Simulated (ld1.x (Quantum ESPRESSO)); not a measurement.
**An RRKJ potential for tellurium, from input to tests**

Task: generate the file, and judge it by its errors in other configurations, its logarithmic derivatives, its ghosts and its cutoff.

The numbers are computed with ld1.x (Quantum ESPRESSO) 7.5 (PBE, scalar-relativistic, spin-unpolarised reference atom).

### Step 1. The design

The settings as typed:

```json
{
  "element": "tellurium (Te, Z = 52)",
  "type": "norm-conserving RRKJ (Kleinman–Bylander form)",
  "frozen core": "[Kr]",
  "valence charge": "16",
  "reference configuration": "4d10 5s2 5p4",
  "partial waves": "5s (bound): rc 1.66 bohr; 4d (bound): rc 1.15 bohr; 5p (bound): rc 1.80 bohr",
  "local potential": "the p channel",
  "core correction": "not asked for"
}
```

The nodes and maxima of the atom's own shells, from an earlier all-electron run, set the scale for the radii.

All-electron outer shells of the reference configuration (PBE, scalar-relativistic, ld1.x):

```tsv
shell	level (eV)	outermost node (bohr)	outermost maximum (bohr)
4s	-164.39	0.38	0.70
4p	-114.41	0.38	0.74
4d	-41.65	0.36	0.81
5s	-15.11	0.91	1.80
5p	-5.95	1.00	2.17
```

### Step 2. The generation run

Input file Te.in:

```
 &input
   title='Te', zed=52., rel=1, dft='PBE', iswitch=3,
   config='[Kr] 4d10 5s2 5p4',
   nld=3, rlderiv=1.95, eminld=-5.0, emaxld=5.0, deld=0.02
 /
 &inputp
   pseudotype=2, tm=.false., rho0=0.02, lloc=1,
   nlcc=.false.,
   file_pseudopw='Te.UPF', file_wfcaegen='ae.wfc', file_wfcncgen='nc.wfc', file_beta='beta', file_chi='chi'
 /
3
5S  1  0   2.00   0.00  1.66  1.66  0.0
4D  3  2  10.00   0.00  1.15  1.15  0.0
5P  2  1   4.00   0.00  1.80  1.80  0.0
 &test
   configts(1)='4d10 5s2 5p4'
 /
```

Launch:

```
$ ld1.x < Te.in > Te.out
```

The output, Te.out (without the banner and most projector matrices):

```text
     Program LD1 v.7.5
     --------------------------- All-electron run ----------------------------

     Te
     scalar relativistic calculation

     atomic number is 52.00
     dft =PBE   lsd =0 sic =0 latt =0  beta=0.20 tr2=1.0E-14
     Exchange-correlation= PBE
                           (   1   4   3   4   0   0   0)
     mesh =1245 r(mesh) =  99.36066 a.u. xmin = -7.00 dx = 0.01250
     1 Ry =  13.60569312 eV, c = 137.03599908

     n l     nl                  e(Ry)          e(Ha)          e(eV)
     1 0     1S 1( 2.00)     -2324.7109     -1162.3555    -31629.3034
     2 0     2S 1( 2.00)      -356.4935      -178.2468     -4850.3414
     2 1     2P 1( 6.00)      -320.0125      -160.0062     -4353.9918
     3 0     3S 1( 2.00)       -70.9437       -35.4718      -965.2379
     3 1     3P 1( 6.00)       -59.0864       -29.5432      -803.9118
     4 0     4S 1( 2.00)       -12.0823        -6.0411      -164.3877
     4 1     4P 1( 6.00)        -8.4089        -4.2045      -114.4091
     3 2     3D 1(10.00)       -41.1631       -20.5816      -560.0531
     4 2     4D 1(10.00)        -3.0615        -1.5307       -41.6533
     5 0     5S 1( 2.00)        -1.1104        -0.5552       -15.1083
     5 1     5P 1( 4.00)        -0.4375        -0.2188        -5.9531

     final scf error:  2.9E-15 reached in  25 iterations

     Etot =  -13588.969734 Ry,   -6794.484867 Ha, -184887.352059 eV

     Ekin =   14238.138353 Ry,    7119.069177 Ha,  193719.741078 eV
     Encl =  -32872.472217 Ry,  -16436.236108 Ha, -447252.769178 eV
     Eh   =    5396.402958 Ry,    2698.201479 Ha,   73421.802621 eV
     Exc  =    -351.038829 Ry,    -175.519414 Ha,   -4776.126579 eV

     normalization and overlap integrals

     s(1S/1S) =  1.000000  <r> =   0.0278  <r2> =    0.0010  r(max) =   0.0178
     s(2S/2S) =  1.000000  <r> =   0.1198  <r2> =    0.0169  r(max) =   0.1014
     s(2P/2P) =  1.000000  <r> =   0.1048  <r2> =    0.0134  r(max) =   0.0810
     s(3S/3S) =  1.000000  <r> =   0.3221  <r2> =    0.1186  r(max) =   0.2934
     s(3P/3P) =  1.000000  <r> =   0.3202  <r2> =    0.1189  r(max) =   0.2861
     s(4S/4S) =  1.000000  <r> =   0.7646  <r2> =    0.6608  r(max) =   0.7038
     s(4P/4P) =  1.000000  <r> =   0.8211  <r2> =    0.7688  r(max) =   0.7399
     s(3D/3D) =  1.000000  <r> =   0.2968  <r2> =    0.1043  r(max) =   0.2372
     s(4D/4D) =  1.000000  <r> =   0.9718  <r2> =    1.1108  r(max) =   0.8076
     s(5S/5S) =  1.000000  <r> =   2.0856  <r2> =    4.9430  r(max) =   1.7972
     s(5P/5P) =  1.000000  <r> =   2.6718  <r2> =    8.2888  r(max) =   2.1679

     ------------------------ End of All-electron run ------------------------

     --------------------- Generating NC pseudopotential ---------------------

      Generating local pot.: lloc=1, matching radius rcloc =   1.8000

      Wfc   5S  rcut= 1.647  Estimated cut-off energy=       15.71 Ry
      Using 4 Bessel functions for this wfc, rho(0) = 0.020
      This function has    0 nodes for 0 < r <    1.647

      Wfc   4D  rcut= 1.160  Estimated cut-off energy=      174.57 Ry
      This function has    0 nodes for 0 < r <    1.160

     ------------------- End of pseudopotential generation -------------------

     [... the all-electron block is printed once more ...]


     Computing logarithmic derivative in   1.94941
     Computing logarithmic derivative in   1.94941
     Computing the partial wave expansion
     R is outside the sphere for l=    0 j= 0.00
       no projector for channel:   1
     R is outside the sphere for l=    2 j= 0.00

     ---------------------- Testing the pseudopotential ----------------------

     Te
     scalar relativistic calculation

     atomic number is 52.00   valence charge is 16.00
     dft =PBE   lsd =0 sic =0 latt =0  beta=0.20 tr2=1.0E-14
     mesh =1245 r(mesh) =  99.36066 xmin = -7.00 dx = 0.01250

     n l     nl             e AE (Ry)        e PS (Ry)    De AE-PS (Ry)
     3 2     4D   1(10.00)       -3.06146       -3.06146        0.00000
     1 0     5S   1( 2.00)       -1.11044       -1.11044        0.00001
     2 1     5P   1( 4.00)       -0.43754       -0.43754       -0.00000

     eps = 4.0E-15  iter = 29

     Etot =  -13588.969734 Ry,   -6794.484867 Ha, -184887.352059 eV
     Etotps =  -188.440590 Ry,     -94.220295 Ha,   -2563.864836 eV

     Ekin =     127.930609 Ry,      63.965305 Ha,    1740.584611 eV
     Encl =    -319.175179 Ry,    -159.587590 Ha,   -4342.599543 eV
     Ehrt =     159.823522 Ry,      79.911761 Ha,    2174.509791 eV
     Ecxc =     -19.879227 Ry,      -9.939614 Ha,    -270.470663 eV
     Epseu=    -137.140314 Ry,     -68.570157 Ha,   -1865.889032 eV

     ---------------------- End of pseudopotential test ----------------------
```

It took 3.5 s on 1 thread, shared host. (Generation and the later configuration tests together.)

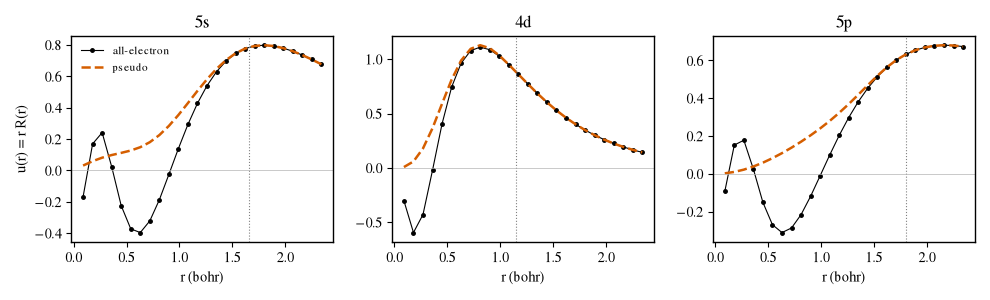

All-electron and pseudo partial waves (5s, 4d, 5p), with the matching radii dotted. The curves join 26 sampled radii, too few to resolve the innermost nodes.

### Step 3. Configuration tests

Input file Te.test.in:

```
 &input
   title='Te', zed=52., rel=1, dft='PBE', iswitch=2,
   config='[Kr] 4d10 5s2 5p4'
 /
 &test
   file_pseudo='Te.UPF', nconf=8,
   configts(1)='4d10 5s2 5p4',
   configts(2)='4d10 5s2 5p3',
   configts(3)='4d10 5s2 5p2',
   configts(4)='4d10 5s2 5p1',
   configts(5)='4d10 5s2 5p3.5',
   configts(6)='4d9 5s2 5p4',
   configts(7)='4d10 5s1 5p4',
   configts(8)='4d10 5s2 5p0'
 /
```

Launch:

```
$ ld1.x < Te.test.in > Te.test.out
```

Te.test.out, the pseudopotential blocks, each with the warnings that came before it:

```text
     ---------------------- Testing the pseudopotential ----------------------

     Te
     scalar relativistic calculation

     atomic number is 52.00   valence charge is 16.00
     dft =PBE   lsd =0 sic =0 latt =0  beta=0.20 tr2=1.0E-14
     mesh =1245 r(mesh) =  99.36066 xmin = -7.00 dx = 0.01250

     n l     nl             e AE (Ry)        e PS (Ry)    De AE-PS (Ry)
     3 2     4D   1(10.00)       -3.06146       -3.06146        0.00000
     1 0     5S   1( 2.00)       -1.11044       -1.11044        0.00001
     2 1     5P   1( 4.00)       -0.43754       -0.43754       -0.00000

     eps = 6.2E-15  iter = 32

     Etot =  -13588.969734 Ry,   -6794.484867 Ha, -184887.352059 eV
     Etotps =  -188.440589 Ry,     -94.220295 Ha,   -2563.864832 eV

     Ekin =     127.930610 Ry,      63.965305 Ha,    1740.584615 eV
     Encl =    -319.175179 Ry,    -159.587590 Ha,   -4342.599541 eV
     Ehrt =     159.823522 Ry,      79.911761 Ha,    2174.509789 eV
     Ecxc =     -19.879227 Ry,      -9.939614 Ha,    -270.470663 eV
     Epseu=    -137.140314 Ry,     -68.570157 Ha,   -1865.889033 eV

     ---------------------- End of pseudopotential test ----------------------

     ---------------------- Testing the pseudopotential ----------------------

     Te
     [...]
     n l     nl             e AE (Ry)        e PS (Ry)    De AE-PS (Ry)
     3 2     4D   1(10.00)       -3.72467       -3.70865       -0.01603  !
     1 0     5S   1( 2.00)       -1.72300       -1.71979       -0.00321
     2 1     5P   1( 3.00)       -1.00564       -1.00376       -0.00189

     eps = 7.6E-15  iter = 26

     Etot =  -13588.254684 Ry,   -6794.127342 Ha, -184877.623306 eV
     Etotps =  -187.726083 Ry,     -93.863042 Ha,   -2554.143478 eV
     dEtot_ae =       0.715050 Ry
     dEtot_ps =       0.714506 Ry,   Delta E=       0.000544 Ry

     [...]
     ---------------------- End of pseudopotential test ----------------------

     ---------------------- Testing the pseudopotential ----------------------

     Te
     [...]
     n l     nl             e AE (Ry)        e PS (Ry)    De AE-PS (Ry)
     3 2     4D   1(10.00)       -4.48250       -4.43434       -0.04816  !
     1 0     5S   1( 2.00)       -2.40445       -2.39399       -0.01046  !
     2 1     5P   1( 2.00)       -1.63930       -1.63178       -0.00751  !

     eps = 1.9E-15  iter = 21

     Etot =  -13586.937253 Ry,   -6793.468626 Ha, -184859.698744 eV
     Etotps =  -186.412556 Ry,     -93.206278 Ha,   -2536.272034 eV
     dEtot_ae =       2.032481 Ry
     dEtot_ps =       2.028033 Ry,   Delta E=       0.004448 Ry

     [...]
     ---------------------- End of pseudopotential test ----------------------

     ---------------------- Testing the pseudopotential ----------------------

     Te
     [...]
     n l     nl             e AE (Ry)        e PS (Ry)    De AE-PS (Ry)
     3 2     4D   1(10.00)       -5.31680       -5.21208       -0.10472  !
     1 0     5S   1( 2.00)       -3.13782       -3.11338       -0.02444  !
     2 1     5P   1( 1.00)       -2.32305       -2.30265       -0.02039  !

     eps = 5.1E-16  iter = 19

     Etot =  -13584.960316 Ry,   -6792.480158 Ha, -184832.801151 eV
     Etotps =  -184.448221 Ry,     -92.224110 Ha,   -2509.545889 eV
     dEtot_ae =       4.009418 Ry
     dEtot_ps =       3.992369 Ry,   Delta E=       0.017049 Ry

     [...]
     ---------------------- End of pseudopotential test ----------------------

     ---------------------- Testing the pseudopotential ----------------------

     Te
     [...]
     n l     nl             e AE (Ry)        e PS (Ry)    De AE-PS (Ry)
     3 2     4D   1(10.00)       -3.37963       -3.37320       -0.00643  !
     1 0     5S   1( 2.00)       -1.40661       -1.40539       -0.00122
     2 1     5P   1( 3.50)       -0.71205       -0.71142       -0.00063

     eps = 2.5E-15  iter = 27

     Etot =  -13588.683276 Ry,   -6794.341638 Ha, -184883.454598 eV
     Etotps =  -188.154192 Ry,     -94.077096 Ha,   -2559.968198 eV
     dEtot_ae =       0.286458 Ry
     dEtot_ps =       0.286397 Ry,   Delta E=       0.000061 Ry

     [...]
     ---------------------- End of pseudopotential test ----------------------

     Warning: n=1, l=0 expected 0 nodes, found 1
     Warning: n=3, l=2 expected 0 nodes, found 1
     ---------------------- Testing the pseudopotential ----------------------

     Te
     [...]
     n l     nl             e AE (Ry)        e PS (Ry)    De AE-PS (Ry)
     3 2     4D   1( 9.00)       -4.20658       -4.00443       -0.20215  !
     1 0     5S   1( 2.00)       -1.88482       -1.84600       -0.03881  !
     2 1     5P   1( 4.00)       -1.11336       -1.07787       -0.03549  !

     eps = 5.3E-15  iter = 27

     Etot =  -13585.349634 Ry,   -6792.674817 Ha, -184838.098092 eV
     Etotps =  -184.893316 Ry,     -92.446658 Ha,   -2515.601724 eV
     dEtot_ae =       3.620100 Ry
     dEtot_ps =       3.547273 Ry,   Delta E=       0.072827 Ry

     [...]
     ---------------------- End of pseudopotential test ----------------------

     ---------------------- Testing the pseudopotential ----------------------

     Te
     [...]
     n l     nl             e AE (Ry)        e PS (Ry)    De AE-PS (Ry)
     3 2     4D   1(10.00)       -3.82493       -3.80562       -0.01931  !
     1 0     5S   1( 1.00)       -1.78038       -1.77653       -0.00385
     2 1     5P   1( 4.00)       -1.05093       -1.04808       -0.00285

     eps = 8.4E-15  iter = 19

     Etot =  -13587.531278 Ry,   -6793.765639 Ha, -184867.780870 eV
     Etotps =  -187.003957 Ry,     -93.501979 Ha,   -2544.318456 eV
     dEtot_ae =       1.438456 Ry
     dEtot_ps =       1.436632 Ry,   Delta E=       0.001824 Ry

     [...]
     ---------------------- End of pseudopotential test ----------------------

     ---------------------- Testing the pseudopotential ----------------------

     Te
     [...]
     n l     nl             e AE (Ry)        e PS (Ry)    De AE-PS (Ry)
     3 2     4D   1(10.00)       -6.21646       -6.02265       -0.19381  !
     1 0     5S   1( 2.00)       -3.91293       -3.86416       -0.04877  !
     2 1     5P   1( 0.00)       -3.04765       -3.00223       -0.04542  !

     eps = 5.3E-15  iter = 23

     Etot =  -13582.278844 Ry,   -6791.139422 Ha, -184796.317860 eV
     Etotps =  -181.797697 Ry,     -90.898849 Ha,   -2473.483679 eV
     dEtot_ae =       6.690890 Ry
     dEtot_ps =       6.642892 Ry,   Delta E=       0.047998 Ry

     [...]
     ---------------------- End of pseudopotential test ----------------------
```

Excitation and ionisation energies from 4d10 5s2 5p4, with the error of the potential. A star marks tests that logged a warning.

```csv
valence configuration,charge,ΔE all-electron (eV),error AE − PS (meV)
4d10 5s2 5p3,+1,9.729,+7.4
4d10 5s2 5p2,+2,27.653,+61
4d10 5s2 5p1,+3,54.551,+232
4d10 5s2 5p3.5,+0.5,3.897,+0.8
4d9 5s2 5p4 *,+1,49.254,+991
4d10 5s1 5p4,+1,19.571,+25
4d10 5s2 5p0,+4,91.034,+653
```

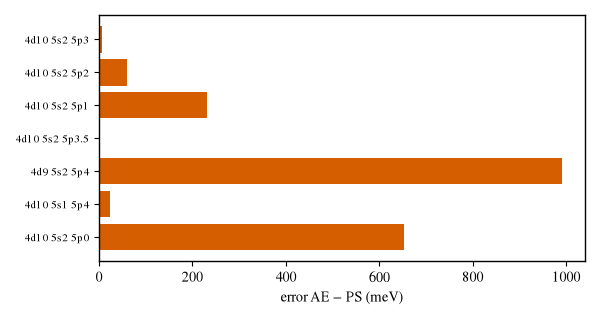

Error of the potential in each test configuration.

### Step 4. Scattering by logarithmic derivatives

Taken from the files of the generation run. The phase is arctan(r·u′/u) with u = r·R, unwrapped, with energies in Ry. A pole is an energy at which the radial function vanishes at the test radius. The pseudo phase is shifted by a multiple of π to meet the all-electron one at the reference energy. Levels narrower than the energy grid can be missing from the poles. The last column is the largest difference on the grid between −1 and +1 Ry.

| channel | radius (bohr) | reference (Ry) | poles AE | poles PS | window around the reference with phases within 0.05 rad (Ry) | largest difference near zero (rad) |
| --- | --- | --- | --- | --- | --- | --- |
| s | 1.95 | -1.11 | 2.98 | -0.70, 4.40 | below -0.9 | 3.071 |
| p | 1.95 | -0.44 | none | 3.94 | below 3.4 | 0.029 |
| d | 1.95 | -3.06 | -2.78 | -2.77 | -3.3 to -0.6 | 0.161 |

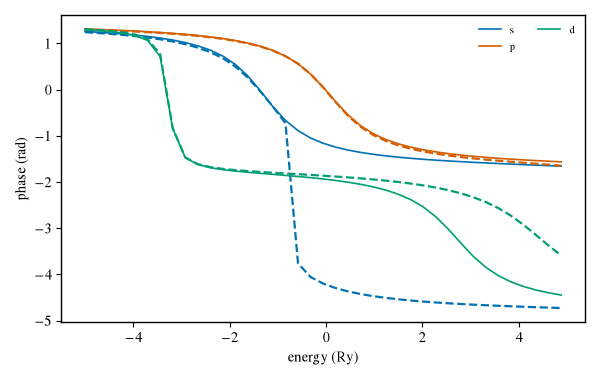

Phases by channel: all-electron solid, pseudo dashed.

### Step 5. Cutoff and ghost test in a Bessel basis

This step uses the generator's waves and projectors in a separate script. Basis: spherical Bessel functions vanishing at 20 bohr, q² up to the cutoff; potential fixed at the reference.

All-electron valence levels (Ry): 5s -1.1104, 4d -3.0615, 5p -0.4375. The lowest levels of each channel (Ry) by cutoff; the last column sums, over occupied levels, occupation times the distance from the level at 400 Ry. A positive value at high cutoff is not a bound level.

| cutoff (Ry) | s #1 | d #1 | p #1 | f #1 | Σ f·Δε (mRy) |
| --- | --- | --- | --- | --- | --- |
| 8 | -1.0825 | 0.0381 | -0.4248 | 0.1128 | 31103.5 |
| 18 | -1.0926 | -0.0743 | -0.4335 | 0.1128 | 29924.0 |
| 40 | -1.1089 | -2.2374 | -0.4371 | 0.1128 | 8245.8 |
| 60 | -1.1104 | -2.9443 | -0.4374 | 0.1128 | 1172.9 |
| 100 | -1.1105 | -3.0612 | -0.4375 | 0.1128 | 3.9 |
| 110 | -1.1105 | -3.0614 | -0.4375 | 0.1128 | 1.7 |
| 140 | -1.1105 | -3.0615 | -0.4375 | 0.1128 | 0.8 |
| 180 | -1.1105 | -3.0615 | -0.4375 | 0.1128 | 0.6 |
| 400 | -1.1105 | -3.0616 | -0.4375 | 0.1128 | 0.0 |

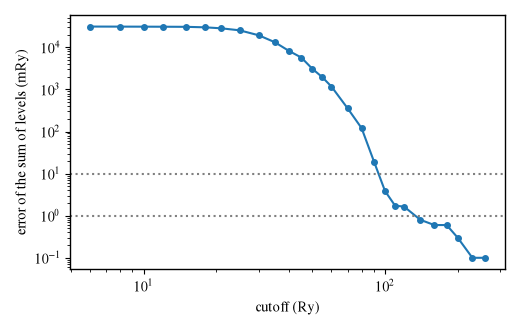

Occupation-weighted error of the valence levels against the cutoff; the dotted lines mark 10 and 1 mRy.

The sum stays within 10 mRy from 100 Ry and within 1 mRy from 140 Ry. The sum leaves out empty levels, which can need more. Ghost test: no level below the all-electron spectrum of its channel (s, d, p, f tested).

### Step 6. Outcome

| quantity | value |
| --- | --- |
| cutoffs for 10 and 1 mRy, occupied levels | 100 Ry and 140 Ry |
| bound ghosts | none below the valence levels; a pole at negative energy in s is suspect |
| largest test error (AE − PS) | +991 meV, for 4d9 5s2 5p4 (this test logged a warning) |
| largest phase difference near zero energy, channels read | 3.071 rad |

**Reading.** By total energies transferability is poor: the largest error is 991 meV on 49.3 eV, for 4d9 5s2 5p4. That test lies far up in energy; among those under 40 eV, nearer to bonding, the largest error is 61 meV. It counts as hard, with 100 Ry needed at the looser tolerance. The slowest occupied level is 4d: taken alone it needs 100 Ry to come within 1 mRy, against 45 Ry for 5s. The ghost test, which looks below the valence levels, finds nothing, but the pseudo curve has an extra pole at negative energy (s at -0.70 Ry): a spurious bound state among the atom's levels is likely, and the file can't be cleared. Of the channels read, s scatters worst near zero energy, by up to 3.07 rad. A step near π is an extra or missing state, not a misfit of shape. The pseudo curves have a pole with no partner nearby in the atom's: s at -0.70 Ry. These are tests on the free atom; a crystal test is still owed.
